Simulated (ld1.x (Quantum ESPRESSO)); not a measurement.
**An ultrasoft potential for palladium, from input to tests**

Do these settings give a usable potential? It is generated, then checked for transferability, scattering, ghosts and hardness.

Program: ld1.x (Quantum ESPRESSO) 7.5. Reference atom: PBE, scalar-relativistic, spherical and spin-unpolarised. All values are calculated.

## Step 1: The design

The settings as typed:

```
element                 : palladium (Pd, Z = 46)
type                    : ultrasoft
frozen core             : [Ar] 3d10
valence charge          : 18
reference configuration : 4s2 4p6 4d10 5s0 5p0
partial waves           : 4s (bound): rcut 1.55, rcutus 1.65 bohr; 5s (bound, empty): rcut 1.55, rcutus 1.65 bohr; 4p (bound): rcut 1.40, rcutus 1.50 bohr; 5p (bound, empty): rcut 1.40, rcutus 1.50 bohr; 4d (bound): rcut 1.70, rcutus 2.15 bohr; 4d channel at 2.15 Ry: rcut 1.70, rcutus 2.15 bohr; 4f channel at 0.2 Ry: rc 1.90 bohr
local potential         : the f channel
core correction         : Bessel-smoothed model core inside 0.75 bohr
augmentation charge     : PSQ, radius 1.55 bohr
```

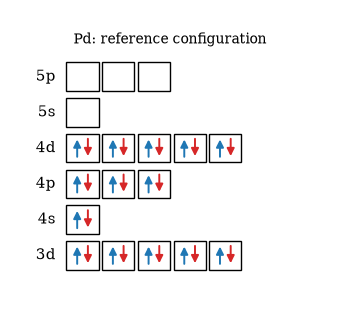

The outer shells as boxes. The arrows follow Hund's rule for the drawing; the calculation itself is spin-unpolarised.

The nodes and maxima of the atom's own shells, from an earlier all-electron run, set the scale for the radii.

All-electron outer shells of the reference configuration (PBE, scalar-relativistic, ld1.x):

```
shell  level (eV)  outermost node (bohr)  outermost maximum (bohr)
   3p     -516.07                   0.15                      0.34
   3d     -325.51                      –                      0.28
   4s      -85.33                   0.45                      0.85
   4p      -51.20                   0.46                      0.91
   4d       -4.05                   0.45                      1.10
   5s       -3.32                   1.15                      2.67
   5p       -0.31                   1.32                      4.52
```

## Step 2: Generation

Pd.in reads:

```
 &input
   title='Pd', zed=46., rel=1, dft='PBE', iswitch=3,
   config='[Kr] 4d10 4f-2 5s0 5p0',
   nld=4, rlderiv=2.35, eminld=-8.0, emaxld=5.0, deld=0.04
 /
 &inputp
   pseudotype=3, tm=.true., lloc=3,
   nlcc=.true., new_core_ps=.true., rcore=0.75,
   which_augfun='PSQ', rmatch_augfun=1.55,
   file_pseudopw='Pd.UPF', file_wfcaegen='ae.wfc', file_wfcncgen='nc.wfc', file_beta='beta', file_chi='chi', file_wfcusgen='us.wfc'
 /
7
4S  1  0   2.00   0.00  1.55  1.65  0.0
5S  2  0   0.00   0.00  1.55  1.65  0.0
4P  2  1   6.00   0.00  1.40  1.50  0.0
5P  3  1   0.00   0.00  1.40  1.50  0.0
4D  3  2  10.00   0.00  1.70  2.15  0.0
4D  3  2   0.00   2.15  1.70  2.15  0.0
4F  4  3  -2.00   0.20  1.90  1.90  0.0
 &test
   configts(1)='4s2 4p6 4d10 5s0 5p0'
 /
```

Command:

```
ld1.x < Pd.in > Pd.out
```

What the program wrote to Pd.out (without the banner and most projector matrices):

```text
     Program LD1 v.7.5
     --------------------------- All-electron run ----------------------------

     Pd
     scalar relativistic calculation

     atomic number is 46.00
     dft =PBE   lsd =0 sic =0 latt =0  beta=0.20 tr2=1.0E-14
     Exchange-correlation= PBE
                           (   1   4   3   4   0   0   0)
     mesh =1235 r(mesh) =  99.12271 a.u. xmin = -7.00 dx = 0.01250
     1 Ry =  13.60569312 eV, c = 137.03599908

     n l     nl                  e(Ry)          e(Ha)          e(eV)
     1 0     1S 1( 2.00)     -1776.1962      -888.0981    -24166.3802
     2 0     2S 1( 2.00)      -259.3229      -129.6615     -3528.2678
     2 1     2P 1( 6.00)      -232.4914      -116.2457     -3163.2072
     3 0     3S 1( 2.00)       -46.7496       -23.3748      -636.0611
     3 1     3P 1( 6.00)       -37.9302       -18.9651      -516.0664
     4 0     4S 1( 2.00)        -6.2717        -3.1359       -85.3312
     4 1     4P 1( 6.00)        -3.7630        -1.8815       -51.1986
     3 2     3D 1(10.00)       -23.9242       -11.9621      -325.5048
     4 2     4D 1(10.00)        -0.2975        -0.1487        -4.0476
     5 0     5S 1( 0.00)        -0.2441        -0.1221        -3.3218
     5 1     5P 1( 0.00)        -0.0230        -0.0115        -0.3132

     final scf error:  7.7E-16 reached in  27 iterations

     Etot =  -10091.788518 Ry,   -5045.894259 Ha, -137305.777636 eV

     Ekin =   10467.765978 Ry,    5233.882989 Ha,  142421.211579 eV
     Encl =  -24386.667587 Ry,  -12193.333794 Ha, -331797.515482 eV
     Eh   =    4114.946448 Ry,    2057.473224 Ha,   55986.698584 eV
     Exc  =    -287.833356 Ry,    -143.916678 Ha,   -3916.172318 eV

     normalization and overlap integrals

     s(1S/1S) =  1.000000  <r> =   0.0319  <r2> =    0.0014  r(max) =   0.0207
     s(2S/2S) =  1.000000  <r> =   0.1383  <r2> =    0.0226  r(max) =   0.1175
     s(2P/2P) =  1.000000  <r> =   0.1206  <r2> =    0.0178  r(max) =   0.0938
     s(3S/3S) =  1.000000  <r> =   0.3793  <r2> =    0.1646  r(max) =   0.3401
     s(3P/3P) =  1.000000  <r> =   0.3787  <r2> =    0.1666  r(max) =   0.3358
     s(4S/4S) =  1.000000  <r> =   0.9469  <r2> =    1.0171  r(max) =   0.8469
     s(4P/4P) =  1.000000  <r> =   1.0444  <r2> =    1.2533  r(max) =   0.9129
     s(3D/3D) =  1.000000  <r> =   0.3576  <r2> =    0.1526  r(max) =   0.2819
     s(4D/4D) =  1.000000  <r> =   1.5904  <r2> =    3.2563  r(max) =   1.1012
     s(5S/5S) =  1.000000  <r> =   3.4552  <r2> =   14.0373  r(max) =   2.6748
     s(5P/5P) =  1.000000  <r> =   6.4137  <r2> =   52.0723  r(max) =   4.5216

     ------------------------ End of All-electron run ------------------------

     --------------------- Generating US pseudopotential ---------------------

      Generating local pot.: lloc=3, matching radius rcloc =   1.9000

      Computing core charge for nlcc:

       r > 0.76 : true rho core
      Core charge pseudized with two Bessel functions
      Integrated core pseudo-charge :   9.42
      Wfc-us  4S rcutus= 1.643  Estimated cut-off energy=    20.74 Ry
      Wfc-us  5S rcutus= 1.643  Estimated cut-off energy=    42.04 Ry
      Wfc-us  4P rcutus= 1.486  Estimated cut-off energy=    37.82 Ry
      Wfc-us  5P rcutus= 1.486  Estimated cut-off energy=    65.62 Ry
      Wfc-us  4D rcutus= 2.163  Estimated cut-off energy=    25.01 Ry
      Wfc-us  4D rcutus= 2.163  Estimated cut-off energy=    46.41 Ry

     Q pseudized with Bessel functions
     Expected ecutrho=     197.9750 due to l1=  1   l2=  1

     ------------------- End of pseudopotential generation -------------------

     [... the all-electron block is printed once more ...]


     Computing logarithmic derivative in   2.34580
     Computing logarithmic derivative in   2.34580
     Computing the partial wave expansion
     R is outside the sphere for l=    0 j= 0.00
     R is outside the sphere for l=    0 j= 0.00
     R is outside the sphere for l=    1 j= 0.00
     R is outside the sphere for l=    1 j= 0.00
     R is outside the sphere for l=    2 j= 0.00
     R is outside the sphere for l=    2 j= 0.00
       no projector for channel:   3

     ---------------------- Testing the pseudopotential ----------------------

     Pd
     scalar relativistic calculation

     atomic number is 46.00   valence charge is 18.00
     dft =PBE   lsd =0 sic =0 latt =0  beta=0.20 tr2=1.0E-14
     mesh =1235 r(mesh) =  99.12271 xmin = -7.00 dx = 0.01250

     n l     nl             e AE (Ry)        e PS (Ry)    De AE-PS (Ry)
     1 0     4S   1( 2.00)       -6.27173       -6.27173       -0.00000
     2 1     4P   1( 6.00)       -3.76303       -3.76303       -0.00000
     3 2     4D   1(10.00)       -0.29749       -0.29749        0.00000
     2 0     5S   1( 0.00)       -0.24415       -0.24415       -0.00000
     3 1     5P   1( 0.00)       -0.02302       -0.02304        0.00002

     eps = 1.9E-15  iter =  6

     Etot =  -10091.788518 Ry,   -5045.894259 Ha, -137305.777636 eV
     Etotps =  -288.729071 Ry,    -144.364535 Ha,   -3928.359134 eV

     Ekin =      64.502872 Ry,      32.251436 Ha,     877.606283 eV
     Encl =    -572.805797 Ry,    -286.402899 Ha,   -7793.419897 eV
     Ehrt =     225.493695 Ry,     112.746847 Ha,    3067.998009 eV
     Ecxc =     -60.828323 Ry,     -30.414161 Ha,    -827.611496 eV
     (Ecc =     -31.921125 Ry,     -15.960562 Ha,    -434.309026 eV)
     Epseu=      54.908483 Ry,      27.454241 Ha,     747.067967 eV

     ---------------------- End of pseudopotential test ----------------------
```

Wall time 1.1 s (1 thread of Neoverse-V1, shared host). This counts the later configuration tests of the new file too.

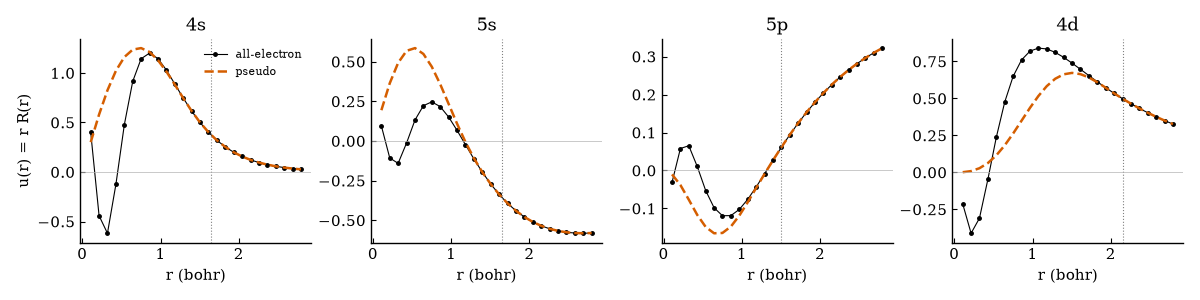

Bound waves of the atom and their pseudo partners (4s, 5s, 5p, 4d), with the matching radii dotted. The curves join 26 sampled radii, too few to resolve the innermost nodes.

## Step 3: Transferability test

Pd.test.in reads:

```
 &input
   title='Pd', zed=46., rel=1, dft='PBE', iswitch=2,
   config='[Kr] 4d10 4f-2 5s0 5p0'
 /
 &test
   file_pseudo='Pd.UPF', nconf=8,
   configts(1)='4s2 4p6 4d10 5s0 5p0',
   configts(2)='4s2 4p6 4d9 5s0 5p0',
   configts(3)='4s2 4p6 4d8 5s0 5p0',
   configts(4)='4s2 4p6 4d7 5s0 5p0',
   configts(5)='4s2 4p6 4d8 5s1 5p0',
   configts(6)='4s2 4p6 4d9.5 5s0 5p0',
   configts(7)='4s2 4p6 4d6 5s0 5p0',
   configts(8)='4s2 4p5 4d10 5s0 5p0'
 /
```

Command:

```
ld1.x < Pd.test.in > Pd.test.out
```

Pd.test.out, the pseudopotential blocks, each with the warnings that came before it (excerpt; [...] marks lines left out):

```text
     ---------------------- Testing the pseudopotential ----------------------

     Pd
     scalar relativistic calculation

     atomic number is 46.00   valence charge is 18.00
     dft =PBE   lsd =0 sic =0 latt =0  beta=0.20 tr2=1.0E-14
     mesh =1235 r(mesh) =  99.12271 xmin = -7.00 dx = 0.01250

     n l     nl             e AE (Ry)        e PS (Ry)    De AE-PS (Ry)
     1 0     4S   1( 2.00)       -6.27173       -6.27173       -0.00000
     2 1     4P   1( 6.00)       -3.76303       -3.76303       -0.00000
     3 2     4D   1(10.00)       -0.29749       -0.29749        0.00000
     2 0     5S   1( 0.00)       -0.24415       -0.24415       -0.00000
     3 1     5P   1( 0.00)       -0.02302       -0.02304        0.00002

     eps = 1.9E-15  iter =  6

     Etot =  -10091.788518 Ry,   -5045.894259 Ha, -137305.777636 eV
     Etotps =  -288.729071 Ry,    -144.364535 Ha,   -3928.359134 eV

     Ekin =      64.502872 Ry,      32.251436 Ha,     877.606283 eV
     Encl =    -572.805797 Ry,    -286.402899 Ha,   -7793.419897 eV
     Ehrt =     225.493695 Ry,     112.746847 Ha,    3067.998009 eV
     Ecxc =     -60.828323 Ry,     -30.414161 Ha,    -827.611496 eV
     (Ecc =     -31.921125 Ry,     -15.960562 Ha,    -434.309026 eV)
     Epseu=      54.908483 Ry,      27.454241 Ha,     747.067967 eV

     ---------------------- End of pseudopotential test ----------------------

     Warning: n=1, l=0 expected 0 nodes, found 1
     ---------------------- Testing the pseudopotential ----------------------

     Pd
     [...]
     n l     nl             e AE (Ry)        e PS (Ry)    De AE-PS (Ry)
     1 0     4S   1( 2.00)       -7.10592       -7.08950       -0.01642  !
     2 1     4P   1( 6.00)       -4.59111       -4.58957       -0.00154
     3 2     4D   1( 9.00)       -1.07411       -1.07820        0.00409
     2 0     5S   1( 0.00)       -0.81158       -0.80821       -0.00337
     3 1     5P   1( 0.00)       -0.45944       -0.46068        0.00124

     eps = 8.8E-15  iter = 13

     Etot =  -10091.118567 Ry,   -5045.559283 Ha, -137296.662487 eV
     Etotps =  -288.057131 Ry,    -144.028565 Ha,   -3919.216923 eV
     dEtot_ae =       0.669951 Ry
     dEtot_ps =       0.671940 Ry,   Delta E=      -0.001989 Ry

     [...]
     ---------------------- End of pseudopotential test ----------------------
```

6 tests gave no usable energy difference (4s2 4p6 4d8 5s0 5p0; 4s2 4p6 4d7 5s0 5p0; 4s2 4p6 4d8 5s1 5p0; 4s2 4p6 4d9.5 5s0 5p0; others); the test run stopped with "negative rho".

The tests as a table, with energies relative to 4s2 4p6 4d10 5s0 5p0. A star marks tests that logged a warning.

```tsv
valence configuration	charge	ΔE all-electron (eV)	error AE − PS (meV)
4s2 4p6 4d9 5s0 5p0 *	+1	9.115	-27
```

## Step 4: Scattering by logarithmic derivatives

Taken from the files of the generation run. The phase is arctan(r·u′/u) with u = r·R, unwrapped, with energies in Ry. A pole is an energy at which the radial function vanishes at the test radius. The pseudo phase is shifted by a multiple of π to meet the all-electron one at the reference energy. Levels narrower than the energy grid can be missing from the poles. Left out: d, where the overlap operator is not positive , so their phases aren't trusted. The last column is the largest difference on the grid between −1 and +1 Ry.

```tsv
channel	radius (bohr)	reference (Ry)	poles AE	poles PS	window around the reference with phases within 0.05 rad (Ry)	largest difference near zero (rad)
s	2.35	-0.24	-6.24, 3.39	-6.24, 2.92	below 3.2	0.009
p	2.35	-0.02	-3.68, 4.88	-3.68, 4.84	the whole range	0.001
f	2.35	0.20	4.20	4.42	below 2.4	0.000
```

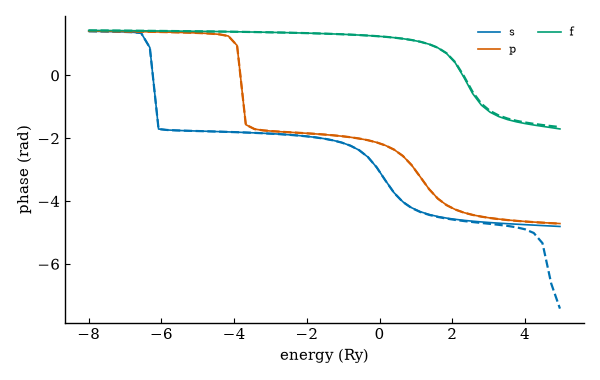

All-electron (solid) and pseudo (dashed) phases against energy.

## Step 5: Cutoff and ghost test in a Bessel basis

This step uses the generator's waves and projectors in a separate script. Basis: spherical Bessel functions vanishing at 20 bohr, q² up to the cutoff; potential fixed at the reference.

No cutoffs are read. The overlap operator is not positive in d (lowest eigenvalue -1.072), so the test is not defined there. The ghost test is not conclusive.

## Step 6: What came out

| quantity | value |
| --- | --- |
| cutoffs | not determined |
| bound ghosts | not determined |
| largest test error (AE − PS) | -27 meV, for 4s2 4p6 4d9 5s0 5p0 (this test logged a warning) (6 tests unsolved) |
| largest phase difference near zero energy, channels read | 0.009 rad |
| lowest eigenvalue of the overlap (Bessel basis) | -1.072 (d) |
| density cutoff estimated by the generator | 198 Ry |

What this shows: The overlap operator is not positive definite in d, so a plane-wave run would break down once the basis is large enough. The worst unpolarised test, 4s2 4p6 4d9 5s0 5p0, is off by 27 meV on 9.1 eV; by total energies transferability rates as fair where solved. The test run broke off, so later configurations gave nothing; the verdict rests on few tests. No cutoffs are read. Ghosts could not be judged. Near zero energy the phases of the channels with partial waves that could be evaluated agree within 0.009 rad. All of this concerns the isolated atom, not yet a solid.
